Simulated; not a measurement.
# Sr (simple hexagonal type): the cost of one run

Method: DFT, PBE, PAW with the program's default frozen-core files, scalar-relativistic.

**1. The structure to begin with**

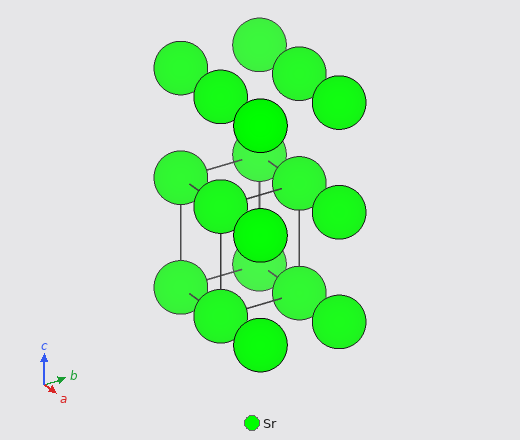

The starting structure, seen slightly off an axis (strontium green). 2×1×2 cells are drawn. Atoms on the faces are drawn again on the opposite ones.

As a file:

```cif
data_structure
_symmetry_space_group_name_H-M 'P6/mmm'
_symmetry_Int_Tables_number 191
_cell_length_a 4.1275
_cell_length_b 4.1275
_cell_length_c 3.8798
_cell_angle_alpha 90.000
_cell_angle_beta 90.000
_cell_angle_gamma 120.000
_cell_volume 57.24
loop_
_atom_site_label
_atom_site_type_symbol
_atom_site_symmetry_multiplicity
_atom_site_Wyckoff_symbol
_atom_site_fract_x
_atom_site_fract_y
_atom_site_fract_z
_atom_site_occupancy
Sr1 Sr 1 a 0.00000 0.00000 0.00000 1
```

The file gives the conventional cell by its symmetry; the runs use the cell typed in the input.

Whether this phase is the stable one at these pressures isn't tested.

**2. Cell relaxed at zero pressure, PAW**

input.yaml

```yaml
crystal:
  lattice:
    - [4.1274747622, 0.0, 0.0]
    - [-2.0637373811, 3.5744979975, 0.0]
    - [0.0, 0.0, 3.8798262764]
  atoms:
    - { symbol: Sr, position: [0.0, 0.0, 0.0] }
kpoints:
  mp_grid: { grid: [11, 11, 10] }
scf:
  occupations: { method: fermi_dirac, width: 0.05 }
hamiltonian:
  xc: pbe
  pseudopotentials: { kind: paw }
output:
  forces: true
  stress: true
relax:
  f_tol: 0.005
  max_steps: 40
  cell: {}
```

Launch:

```console
$ dft run input.yaml --threads 1 --pin off --max-ram 2048MiB --backend cpu --events-out ev --progress --plain --runs-dir out
```

Q: Estimate wall time and peak memory on 1 thread of Arm Neoverse V1, shared host.

About 8.5 s, with a peak of 0.31 GiB.
